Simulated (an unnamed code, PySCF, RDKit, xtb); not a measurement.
**SiHSeO2F: from the formula to a structure**

Only the formula SiHSeO2F is given. Aim: find the structure of lowest free energy at 298.15 K, then its properties.

Plan: many cheap relaxations first (GFN2-xTB), then density-functional screening, relaxation at PBE0-D3(BJ)/def2-SVP, vibrations and a final energy. The numbers are computed, not measured.

7 further runs of the same task are left out: 7 set aside as unsound or not needed.

## Step 1: Drawing up candidates

A program enumerates the bonding patterns with one Lewis structure each (two rings at most, one unusual centre or charged pair), with their diastereomers. O–O, O–halogen and N–halogen bonds and N–N–N chains are not drawn. That gives 44 candidates.

c030 O=[Se@]1O[Si@@H]1F; c073 O=[Se@@H]1=[Si](F)O1; c079 O=[SiH][Se@](=O)F; c095 O=[Si-][OH+][Se]F; c107 O=[Se](O)#[Si]F; c151 O[Si]1=[Se@](F)O1; c159 O[Se]O[Si]F; c165 O=[Se@@]1O[Si@@H]1F; c197 O[Se@@]1=[Si](F)O1; c198 O=[Se]=[Si](O)F; c212 O=[Se@](F)O[SiH] (triplet); c228 O=[Si@@H-]1O[Se@+]1F; c399 O/[Si](F)=[O+]/[Se-]; c438 F[Se@]12O[Si@@H]1O2; c466 O[Si]O[Se]F (triplet); c563 F[SiH]1O[Se]O1; c571 O=[Si]=[Se@](O)F; c573 O=[Si@H-]1O[Se@+]1F; c607 F[Se@]12O[Si@H]1O2; c613 O[Si]O[Se]F; c658 O[Se]O[Si]F (triplet); c669 F[Si@]12O[Se@@H]1O2; c680 F[SeH]1O[Si]O1 (triplet); c700 O=[SiH]O[Se]F; c708 O=[SeH]O[Si]F (triplet); c727 O=[Se](=O)=[SiH]F; c732 O=[Si-](=O)[SeH+]F; c740 O/[Si](F)=[O+]\[Se-]; c741 O=[Se](F)#[Si]O; c777 O=[SeH][Si](=O)F; c792 O=[Si@-]1(F)O[SeH+]1; c803 F[Si-]1O[Se][OH+]1; c809 O=[Se+][Si@H-](=O)F; c826 O=[Si](F)[Se]O; c831 O=[Se@](F)O[SiH]; c847 O=[Si](O)[Se]F; c865 F[SeH]1O[Si]O1; c871 O=[Si]1O[Se@@H]1F; c890 O=[Si](F)O[SeH]; c901 O=[SeH]O[Si]F; and 4 more.

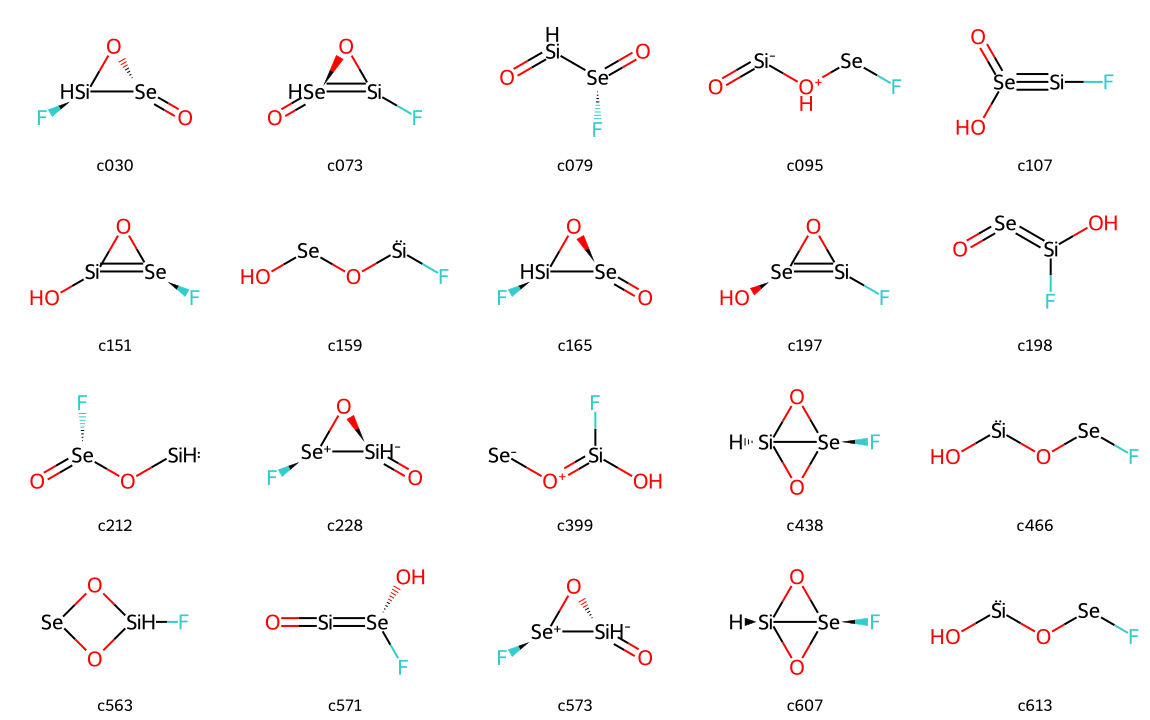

Structural formulas of the candidates (the first 20).

Candidates are built by distance geometry, with a force field where one applies, in up to four conformers (letters a to d). 4 starts with atoms placed at random are added, to find patterns that the rules miss.

## Step 2: First filter: tight binding

All 60 starts are relaxed the same way. One of them, c197a (enumerated, embedded by distance geometry and UFF), in full:

start.xyz reads:

```xyz
6
c197a
F     -0.054442     0.047455    -0.305763
O     -2.225920     0.448484     2.781182
O     -1.486765    -1.871452     1.887071
Se    -0.851612    -0.733899     3.098088
Si    -0.412574    -0.871903     1.035873
H     -1.756973     1.278531     2.644038
```

Command:

```console
$ xtb start.xyz --gfn 2 --opt
```

Output (excerpt; [...] marks lines left out):

```text
* xtb version 6.7.1
[...]
          :  # basis functions                  33          :
[...]
          :  # electrons                        30          :
[...]
          :  Hamiltonian                  GFN2-xTB          :
[...]
          :  net charge                          0          :
          :  unpaired electrons                  0          :
[...]
   *** convergence criteria satisfied after 13 iterations ***
[...]
   *** GEOMETRY OPTIMIZATION CONVERGED AFTER 37 ITERATIONS ***
[...]
   *** convergence criteria satisfied after 3 iterations ***
[...]
         ::                     SUMMARY                     ::
         :::::::::::::::::::::::::::::::::::::::::::::::::::::
         :: total energy             -18.343201284301 Eh    ::
         :: gradient norm              0.000307604259 Eh/a0 ::
         :: HOMO-LUMO gap              2.804867499398 eV    ::
         ::.................................................::
         :: SCC energy               -18.388352174309 Eh    ::
         :: -> isotropic ES            0.060931605250 Eh    ::
         :: -> anisotropic ES         -0.005802218356 Eh    ::
         :: -> anisotropic XC         -0.003276684644 Eh    ::
         :: -> dispersion             -0.004481119414 Eh    ::
         :: repulsion energy           0.045150890008 Eh    ::
         :: add. restraining           0.000000000000 Eh    ::
         :: total charge              -0.000000000000 e     ::
         :::::::::::::::::::::::::::::::::::::::::::::::::::::
[...]
        15        2.0000           -0.3643771              -9.9152 (HOMO)
        16                         -0.2613001              -7.1103 (LUMO)
[...]
          | TOTAL ENERGY              -18.343201284301 Eh   |
          | GRADIENT NORM               0.000307604259 Eh/α |
          | HOMO-LUMO GAP               2.804867499398 eV   |
           -------------------------------------------------
[...]
```

## Step 3: Distinct minima at GFN2-xTB

60 of the 60 relaxations converged; 12 ended on a minimum already found. 48 distinct structures remain, the lowest 22 here:

```csv
label,start,SMILES after,spin,energy (kcal/mol),note
c890b,drawn,O=[Si](F)O[SeH],singlet,0.0,
c890a,drawn,O=[Si](F)O[SeH],singlet,0.3,
c198a,drawn,O[Si@]1(F)O[Se]1,singlet,5.5,bonds changed
c847a,drawn,O=[Si](O)[Se]F,singlet,6.1,
c925a,drawn,O[Si@]1(F)O[Se]1,singlet,6.2,
c847b,drawn,O=[Si](O)[Se]F,singlet,7.2,
c095b,drawn,O=[Si](O)[Se]F,singlet,8.2,bonds changed
c826a,drawn,O=[Si](F)[Se]O,singlet,9.7,
c745,random and drawn,[F][SiH]1[O][Se][O]1 ‡,singlet,10.3,
c571a,drawn,O=[Si](F)[Se]O,singlet,11.0,bonds changed
c700a,drawn,O=[SiH]O[Se]F,singlet,17.2,
c700b,drawn,O=[SiH]O[Se]F,singlet,17.2,
c573a,drawn,O=[SiH]O[Se]F,singlet,17.3,bonds changed
c545,random and drawn,F[SeH].O=[Si]=O,singlet,18.4,fell apart
c740a,drawn,[O][Si]([OH])[F].[Se] ‡,singlet,18.9,fell apart
c700c,drawn,O=[SiH]O[Se]F,singlet,19.4,
c399a,drawn,[O][Si]([OH])[F].[Se] ‡,singlet,20.7,loosely bound
c777a,drawn,O=[SeH][Si](=O)F,singlet,38.8,
c062,random,[O][SiH]([F])[O][Se] ‡,singlet,39.5,
c212a,drawn,[O][SiH]([F])[O][Se] ‡,triplet,41.4,bonds changed
c107a,drawn,O=[Se]=[Si](O)F,singlet,41.7,bonds changed
c613a,drawn,O[Si]O[Se]F,singlet,42.1,
```

‡ marks the bonded skeleton alone, with all bonds drawn single: no Lewis structure was assigned that passes a check against the bond lengths.

GFN2-xTB has no spin polarisation, so it can't rank spin states and is rough for open shells.

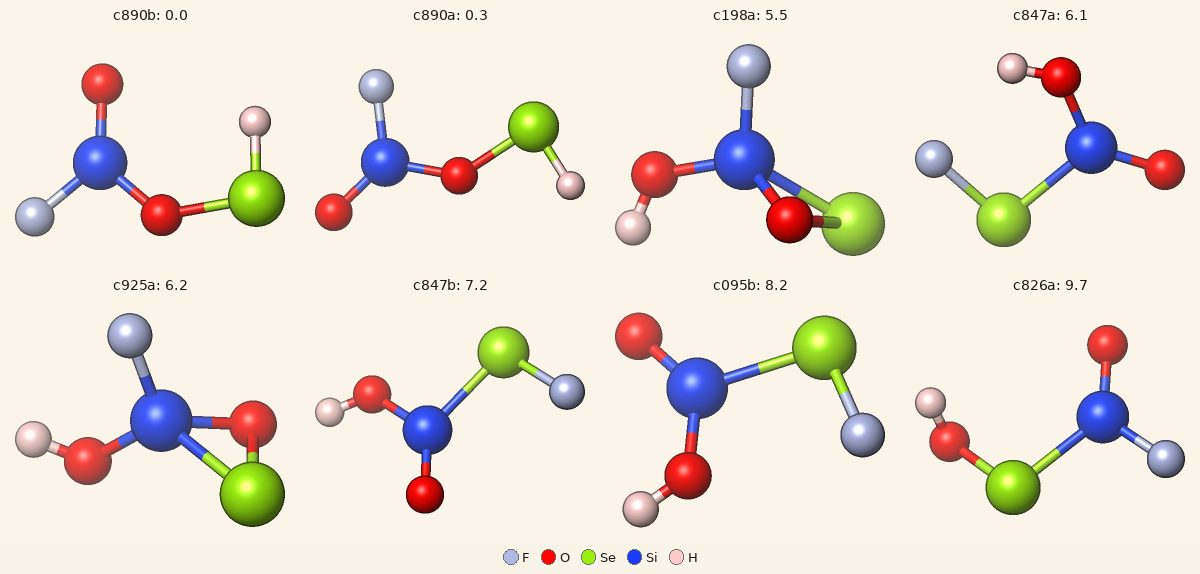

The 8 lowest minima that did not fall apart, with their GFN2-xTB energies in kcal/mol.

## Step 4: Second filter: single points

A choice of the minima (the low ones first, few conformers of a pattern, up to a cap) and the lowest that fell apart get a single point at r2SCAN-D4/def2-SVP on the tight-binding geometry, and one at HF/STO-3G for comparison. The lowest singlets are also tried as triplets at the same geometry (label ending in t). Within 30 kcal/mol but not screened, among others: c095b, c573a, c700c. The first, c890b:

input.yaml reads:

```yaml
crystal:
  periodic: [false, false, false]
  atoms:
    - {symbol: F, position_ang: [-1.375885, -1.750187, 3.736100]}
    - {symbol: O, position_ang: [-2.995251, -0.170352, 2.121105]}
    - {symbol: O, position_ang: [-0.217249, -0.556754, 1.939101]}
    - {symbol: Se, position_ang: [0.389540, 0.457276, 0.525486]}
    - {symbol: Si, position_ang: [-1.681931, -0.754751, 2.545552]}
    - {symbol: H, position_ang: [-0.909061, 1.016422, 0.178594]}
basis:
  gaussian: {orbitals: def2-SVP}
hamiltonian: {xc: r2scan, dispersion: d4}
scf: {lower_state_search: "off"}
```

Command:

```console
$ dft run input.yaml --threads 1 --pin off --max-ram 2610MiB --events-out events.jsonl --progress --plain --runs-dir runs
```

Output (excerpt; [...] marks lines left out):

```text
Warning: RAYON_NUM_THREADS=1 ignored (pool sized by the plan → 1); use --threads N
Functional definition: r2SCAN
  name "r2SCAN"
[...]
1034 factors; their error is unknown
[...]
mean field -80036.15056619 eV, -2941.2742828561 hartree, gradient 9.0e-6 eV, S^2 0.000000; 0 other end points of the search recorded, 0 dependent functions left out
reference -80036.15057393 eV, -2941.2742831407 hartree; 37, 37 occupied and 60, 60 virtual orbitals, 1034 factors
Total energy: -80036.18874333 eV, -2941.2756858401 hartree
Checks for a lower state left out: stability, starts, cluster_reference, orbital_swaps, neighbouring_geometries, increment
```

It took 2.8 s on 1 thread of Arm Neoverse V2, shared host.

Relative energies in kcal/mol, each column from its lowest structure that stays in one piece:

```csv
label,SMILES,spin,GFN2-xTB,HF/STO-3G,r2SCAN-D4/def2-SVP
c198a,O[Si@]1(F)O[Se]1,singlet,5.5,6.9,0.0
c925a,O[Si@]1(F)O[Se]1,singlet,6.2,9.8,1.4
c745,[F][SiH]1[O][Se][O]1 ‡,singlet,10.3,0.0,25.2
c890b,O=[Si](F)O[SeH],singlet,0.0,55.8,28.7
c890a,O=[Si](F)O[SeH],singlet,0.3,55.7,30.2
c826a,O=[Si](F)[Se]O,singlet,9.7,47.0,33.0
c571a,O=[Si](F)[Se]O,singlet,11.0,46.5,33.2
c198at,O[Si@]1(F)O[Se]1,triplet,–,–,33.6
c847a,O=[Si](O)[Se]F,singlet,6.1,55.3,40.2
c847b,O=[Si](O)[Se]F,singlet,7.2,53.4,41.5
c745t,[F][SiH]1[O][Se][O]1 ‡,triplet,–,–,53.2
c399a,[O][Si]([OH])[F].[Se] ‡,singlet,20.7,72.4,54.9
c212a,[O][SiH]([F])[O][Se] ‡,triplet,41.4,48.8,61.0
c680a,[O][Si]([O])[F].[SeH] ‡,triplet,45.6,78.0,69.1
c700a,O=[SiH]O[Se]F,singlet,17.2,85.4,79.2
c700b,O=[SiH]O[Se]F,singlet,17.2,87.6,80.1
c545,F[SeH].O=[Si]=O,singlet,18.4,139.6,97.1
```

‡ marks the bonded skeleton alone, with all bonds drawn single: no Lewis structure was assigned that passes a check against the bond lengths.

Measured from c198a, GFN2-xTB misplaces c700b by 68 kcal/mol against r2SCAN-D4/def2-SVP, so minima dropped on its energies alone could hide the lowest isomer.

## Step 5: Relaxing the best candidates

3 candidates are relaxed at PBE0-D3(BJ)/def2-SVP (chosen among the lowest in one piece). The first, c198a:

input.yaml reads:

```yaml
crystal:
  periodic: [false, false, false]
  atoms:
    - symbol: F
      position_ang: [-3.887846, 1.729444, -0.438022]
    - symbol: O
      position_ang: [-1.723508, 2.348212, 1.110660]
    - symbol: O
      position_ang: [-2.753479, -0.227318, 0.681408]
    - symbol: Se
      position_ang: [-0.605715, 2.118204, -0.539438]
    - symbol: Si
      position_ang: [-2.520156, 1.287963, 0.226219]
    - symbol: H
      position_ang: [-2.143823, -0.673475, 1.264574]
basis:
  gaussian:
    orbitals: def2-SVP
hamiltonian:
  xc: pbe0
  dispersion: d3bj
scf:
  lower_state_search: "off"
relax:
  f_tol: 0.003
```

Command:

```console
$ dft run input.yaml --threads 1 --pin off --max-ram 2610MiB --events-out events.jsonl --progress --plain --runs-dir runs
```

Output (excerpt; [...] marks lines left out):

```text
Warning: RAYON_NUM_THREADS=1 ignored (pool sized by the plan → 1); use --threads N
[...]
Functional definition: PBE0
  name "PBE0"
[...]
963 factors; integrals over basis functions are off by at most 2.9e-4 eV
[...]
mean field -80023.31079958 eV, -2940.8024301365 hartree, gradient 5.2e-6 eV, S^2 0.000000; 0 other end points of the search recorded, 0 dependent functions left out
[...]
Atom 2 at    -2.802786    -0.228727     0.740800 Å, force     0.000003     0.000619    -0.000363 eV/Å
Atom 3 at    -0.605487     2.073221    -0.504067 Å, force     0.000102     0.000125     0.000263 eV/Å
Atom 4 at    -2.530338     1.284736     0.210733 Å, force     0.000444    -0.000415     0.000911 eV/Å
Atom 5 at    -2.072592    -0.660061     1.197820 Å, force    -0.000122     0.000198    -0.000110 eV/Å
Dipole moment:     0.246666    -0.465495    -0.029579 e Å
Checks for a lower state left out: stability, starts, cluster_reference, orbital_swaps, neighbouring_geometries, increment
```

It took 31 s on 1 thread of Arm Neoverse V2, shared host.

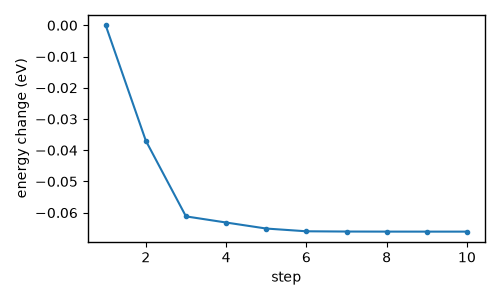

Energy along the run, all evaluated steps.

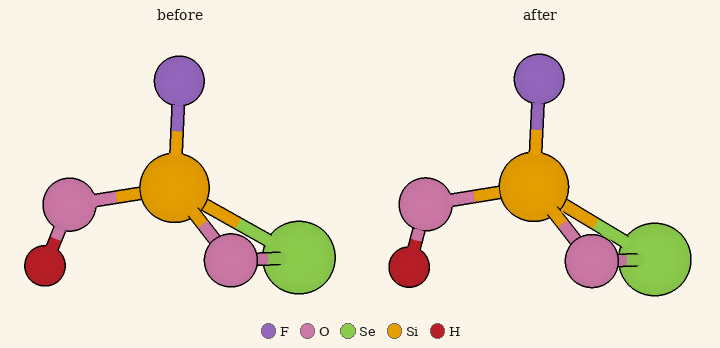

Before and after, at one scale.

After the run. Bond lengths: F1–Si5 1.596 Å, O2–Si5 1.639 Å, O3–Si5 1.627 Å, Se4–Si5 2.199 Å, O3–H6 0.963 Å. Angles: F1–Si5–O2 118.2°, F1–Si5–O3 104.8°, F1–Si5–Se4 121.1°, O2–Si5–O3 121.5°, O2–Si5–Se4 60.5°, O3–Si5–Se4 125.9°, Si5–O3–H6 116.4°.

## Step 6: Ranking at PBE0-D3(BJ)/def2-SVP

```csv
label,spin,r2SCAN-D4/def2-SVP (kcal/mol),"PBE0-D3(BJ)/def2-SVP, relaxed (kcal/mol)",time
c198a,singlet,0.0,0.0,31 s
c925a,singlet,1.4,1.4,33 s
c745,singlet,25.2,23.5,21 s
```

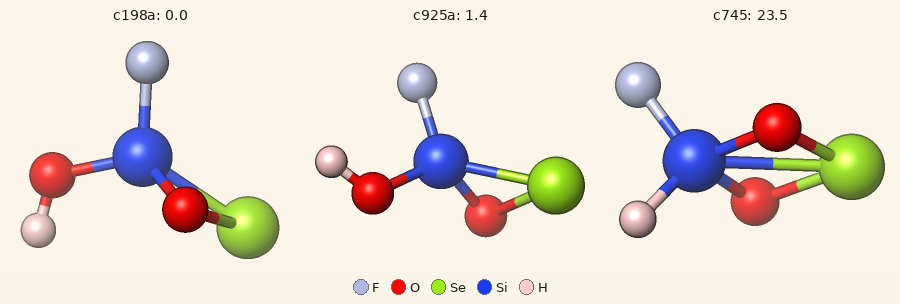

The relaxed structures, with energies at PBE0-D3(BJ)/def2-SVP in kcal/mol.

## Step 7: Vibrations and thermal terms

The lowest few in one piece go on as finalists. Harmonic vibrations at PBE0-D3(BJ)/def2-SVP test each finalist and give the zero-point energy and the thermal terms. The first, c198a:

input.yaml reads:

```yaml
basis:
  gaussian:
    orbitals: def2-SVP
crystal:
  periodic: [false, false, false]
  atoms:
    - {symbol: F, position_ang: [-3.906205, 1.735609, -0.461272]}
    - {symbol: O, position_ang: [-1.717118, 2.378253, 1.121387]}
    - {symbol: O, position_ang: [-2.802786, -0.228727, 0.740800]}
    - {symbol: Se, position_ang: [-0.605487, 2.073221, -0.504067]}
    - {symbol: Si, position_ang: [-2.530338, 1.284736, 0.210733]}
    - {symbol: H, position_ang: [-2.072592, -0.660061, 1.197820]}
hamiltonian:
  xc: {name: PBE0}
  dispersion: d3bj
scf:
  lower_state_search: "off"
phonons: {}
```

Command:

```console
$ dft run input.yaml --threads 1 --pin off --max-ram 2610MiB --events-out events.jsonl --progress --plain --runs-dir runs
```

Output (excerpt; [...] marks lines left out):

```text
Warning: RAYON_NUM_THREADS=1 ignored (pool sized by the plan → 1); use --threads N
[... 2 set-up lines as earlier in the session ...]
[...]
962 factors; integrals over basis functions are off by at most 2.9e-4 eV
[...]
mean field -80023.37661476 eV, -2940.8048487998 hartree, gradient 5.4e-6 eV, S^2 0.000000; 0 other end points of the search recorded, 0 dependent functions left out
[...]
Atom 4 at    -2.530338     1.284736     0.210733 Å, force     0.000451    -0.000371     0.000902 eV/Å
Atom 5 at    -2.072592    -0.660061     1.197820 Å, force    -0.000131     0.000210    -0.000119 eV/Å
Dipole moment:     0.246666    -0.465497    -0.029579 e Å
Vibrations: 133.93 249.74 264.13 313.86 353.29 434.91 517.09 790.75 813.45 1014.28 1055.04 3920.55 cm⁻¹, zero-point energy 0.611305 eV
Checks for a lower state left out: stability, starts, cluster_reference, orbital_swaps, neighbouring_geometries, increment
```

Run time: 92 s. Hardware: 1 thread of Arm Neoverse V2, shared host.

## Step 8: Thermal terms of the finalists

At 298.15 K and 1 atm, ideal gas, rigid rotor and harmonic oscillator:

```csv
label,SMILES,spin,point group,lowest mode (cm⁻¹),zero-point (kcal/mol),G − E (kcal/mol)
c198a,O[Si@]1(F)O[Se]1,singlet,C1,134,14.1,-5.7
c925a,O[Si@]1(F)O[Se]1,singlet,C1,127,13.9,-6.0
c745,[F][SiH]1[O][Se][O]1 ‡,singlet,Cs,100,12.9,-6.2
```

Chiral structures get −RT ln 2 for their mirror image.

‡ marks the bonded skeleton alone, with all bonds drawn single: no Lewis structure was assigned that passes a check against the bond lengths.

## Step 9: Last filter: a higher level

Each finalist gets a single point at CCSD(T)/def2-SVP + MP2/def2-TZVPP - MP2/def2-SVP.

c198a, CCSD(T)/def2-SVP:

input.yaml reads:

```yaml
crystal:
  periodic: [false, false, false]
  atoms:
    - symbol: F
      position_ang: [-3.906205, 1.735609, -0.461272]
    - symbol: O
      position_ang: [-1.717118, 2.378253, 1.121387]
    - symbol: O
      position_ang: [-2.802786, -0.228727, 0.740800]
    - symbol: Se
      position_ang: [-0.605487, 2.073221, -0.504067]
    - symbol: Si
      position_ang: [-2.530338, 1.284736, 0.210733]
    - symbol: H
      position_ang: [-2.072592, -0.660061, 1.197820]
basis:
  gaussian:
    orbitals: def2-SVP
correlation:
  method: ccsd_t
  frozen_orbitals: {H: 0, O: 1, Si: 5, Se: 9, F: 1}
```

Command:

```console
$ dft run input.yaml --threads 1 --pin off --max-ram 2610MiB --events-out events.jsonl --progress --plain --runs-dir runs
```

Output (excerpt; [...] marks lines left out):

```text
Warning: RAYON_NUM_THREADS=1 ignored (pool sized by the plan → 1); use --threads N
Functional definition: HF
  name "HF"
[...]
907 factors; integrals over basis functions are off by at most 4.2e-4 eV
[...]
mean field -79947.82352119 eV, -2938.0283238227 hartree, gradient 4.5e-6 eV, S^2 0.000000; 1 other end points of the search recorded, 0 dependent functions left out
17 core orbitals not correlated: weight in the atoms' cores, before any rotation towards them, 1.000 or more for the frozen orbitals, at most 0.000 for the correlated occupied ones
reference -79947.82352119 eV, -2938.0283238227 hartree; 20, 20 occupied and 60, 60 virtual orbitals, 907 factors
second order -23.84815614 eV of doubles, -0.00000000 eV of singles
cycle   1  -23.31990507 eV  change    5.3e-1 eV  update   1.2e-1
[...]
cycle  10  -24.05892630 eV  change    3.3e-6 eV  update   3.4e-5
perturbative correction -0.63779033 eV, -0.0234383623 hartree
Total energy: -79972.52023782 eV, -2938.9359114186 hartree
```

It took 16 s on 1 thread of Arm Neoverse V2, shared host.

## Step 10: c198a at MP2/def2-TZVPP

input.yaml reads:

```yaml
basis:
  gaussian: {orbitals: def2-TZVPP}
crystal:
  periodic: [false, false, false]
  atoms:
    - {symbol: F, position_ang: [-3.906205, 1.735609, -0.461272]}
    - {symbol: O, position_ang: [-1.717118, 2.378253, 1.121387]}
    - {symbol: O, position_ang: [-2.802786, -0.228727, 0.740800]}
    - {symbol: Se, position_ang: [-0.605487, 2.073221, -0.504067]}
    - {symbol: Si, position_ang: [-2.530338, 1.284736, 0.210733]}
    - {symbol: H, position_ang: [-2.072592, -0.660061, 1.197820]}
correlation: {method: mp2, frozen_orbitals: {H: 0, O: 1, Si: 5, Se: 9, F: 1}}
```

Command:

```console
$ dft run input.yaml --threads 1 --pin off --max-ram 2610MiB --events-out events.jsonl --progress --plain --runs-dir runs
```

Output (excerpt; [...] marks lines left out):

```text
Warning: RAYON_NUM_THREADS=1 ignored (pool sized by the plan → 1); use --threads N
[... 2 set-up lines as earlier in the session ...]
[...]
1269 factors; integrals over basis functions are off by at most 8.5e-4 eV
[...]
mean field -79968.14876544 eV, -2938.7752627720 hartree, gradient 3.9e-6 eV, S^2 0.000000; 1 other end points of the search recorded, 0 dependent functions left out
17 core orbitals not correlated: weight in the atoms' cores, before any rotation towards them, 1.000 or more for the frozen orbitals, at most 0.000 for the correlated occupied ones
reference -79968.14876544 eV, -2938.7752627720 hartree; 20, 20 occupied and 160, 160 virtual orbitals, 1269 factors
second order -29.97048675 eV of doubles, -0.00000000 eV of singles
Total energy: -79998.11925220 eV, -2939.8766578455 hartree
```

It took 9.6 s on 1 thread of Arm Neoverse V2, shared host.

(Part 1 of 2 ends here.)
